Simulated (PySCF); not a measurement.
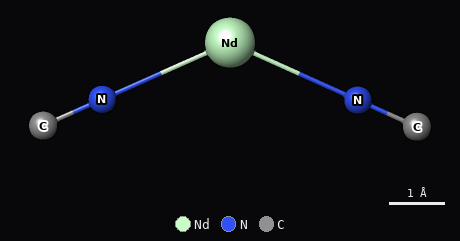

Starting structure of NdC2N2. Style: ball-and-stick. Shown face on.

Computed with PySCF 2.14.0, RKS PBE0, Nd lcecp-0-SVP with ECP50, N def2-SVP, C def2-SVP; non-relativistic Hamiltonian with scalar-relativistic core potentials; density fitting.

Input
```
mol = gto.M(atom='''
Nd     0.00000     0.00000    -0.33908
N      2.32800    -0.00000     0.70282
C      3.40510    -0.00000     1.18482
N     -2.32800     0.00000     0.70282
C     -3.40510     0.00000     1.18482''',
    basis={'Nd': 'lcecp-0-SVP', 'N': 'def2-SVP', 'C': 'def2-SVP'},
    ecp={'Nd': 'lcecp-0-SVP'},
    charge=0, spin=0)
mf = dft.RKS(mol, xc='PBE0')
mf.grids.atom_grid = (50, 194)  # f atoms: at least (60, 302), unpruned
mf = mf.density_fit()  # Nd AutoAux, N def2-universal-JKFIT, C def2-universal-JKFIT
mf.conv_tol = 1e-08; mf.max_cycle = 55
mf.kernel(dm0)
# quasi-Newton relaxation in Cartesian coordinates to a largest gradient under 0.00045 Eh/bohr, steps kept in the point group
```

Command:
```bash
OMP_NUM_THREADS=2 python run.py
```

Q: Where does the relaxation end?

A: Over 54 geometry steps the energy falls by 23.0 kJ/mol. Largest force component: 1.3 eV/Å at the start, 0.0029 eV/Å at the end. The forces were under the threshold at step 51 (counted from 0), but the run went on from there. The largest moves after the best rigid fit, 1.05 Å, are those of C3 and C5. Largest moves by element: C 1.05 Å, Nd 0.64 Å, N 0.59 Å. Some distances before and after: Nd1–C3 3.731 → 2.879 Å, Nd1–N2 2.551 → 2.474 Å. Bond angles that change, for instance: Nd1–N2–C3 180.0° → 97.6°.

Final geometry:

```xyz
5

Nd    0.0000    0.0000    0.3027
N     2.2689    0.0000    1.2886
C     2.8785    0.0000    0.2781
N    -2.2689    0.0000    1.2886
C    -2.8785    0.0000    0.2781
```

After the run, drawn alike:

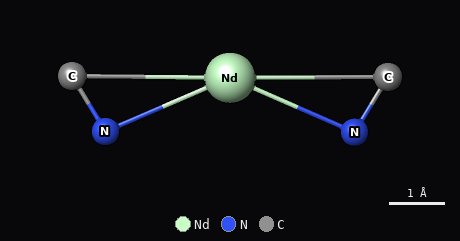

Time and hardware: the PySCF run behind this (5 atoms in its input) took 1.9 min (wall time) on 2 threads of AMD EPYC 9R45 (Zen 5). The host was shared with other jobs, which can slow a run.
